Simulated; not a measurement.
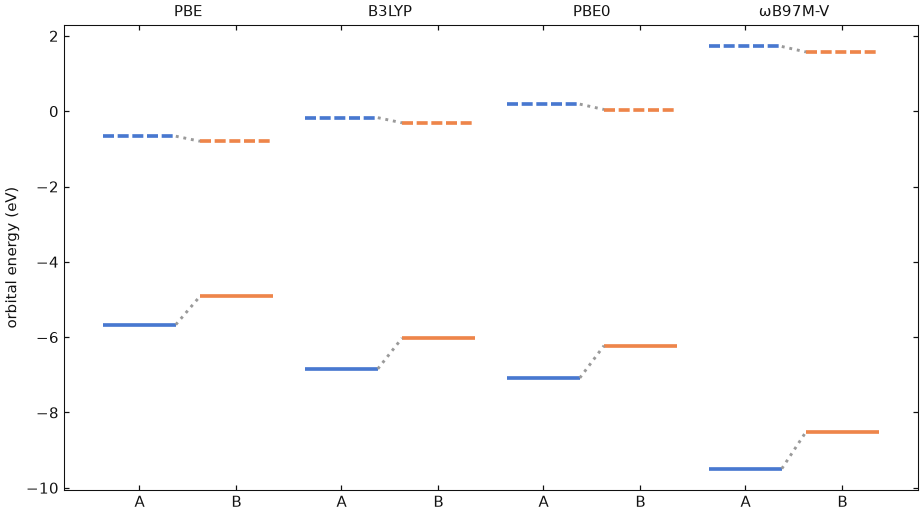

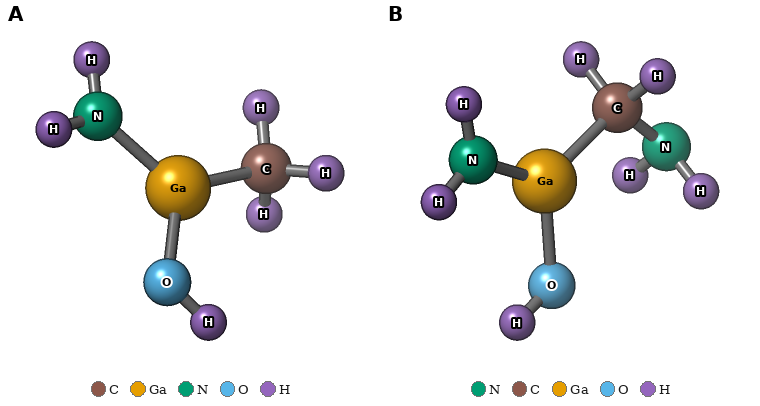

One change: A, CH₆GaNO (SMILES [CH3][Ga]([NH2])[OH]), becomes B, CH₇GaN₂O (SMILES N[CH2][Ga]([NH2])[OH]). H on C is replaced by NH₂. HOMO (solid) and LUMO (dashed) computed in def2-TZVPP at PBE0-D4/def2-TZVP geometries, both minima by their frequencies, gas phase. Empty levels above zero depend strongly on the basis.

**What does the change do to HOMO and LUMO?**

PBE: the HOMO rises by 0.76 eV, the LUMO falls by 0.13 eV, and the separation goes from 5.00 to 4.11 eV. B3LYP: the HOMO rises by 0.82 eV, the LUMO falls by 0.14 eV, and the separation goes from 6.67 to 5.72 eV. PBE0: the HOMO rises by 0.86 eV, the LUMO falls by 0.14 eV, and the separation goes from 7.27 to 6.27 eV. ωB97M-V: the HOMO rises by 0.98 eV, the LUMO falls by 0.15 eV, and the separation goes from 11.21 to 10.08 eV.

**Do the functionals agree on the effect?**

They agree on the direction for both levels; the HOMO shift lies between 0.76 and 0.98 eV and the LUMO shift between −0.15 and −0.13 eV, while the separations themselves differ by up to 6.2 eV between functionals.

Known limits of this run: one conformer of each flexible molecule.
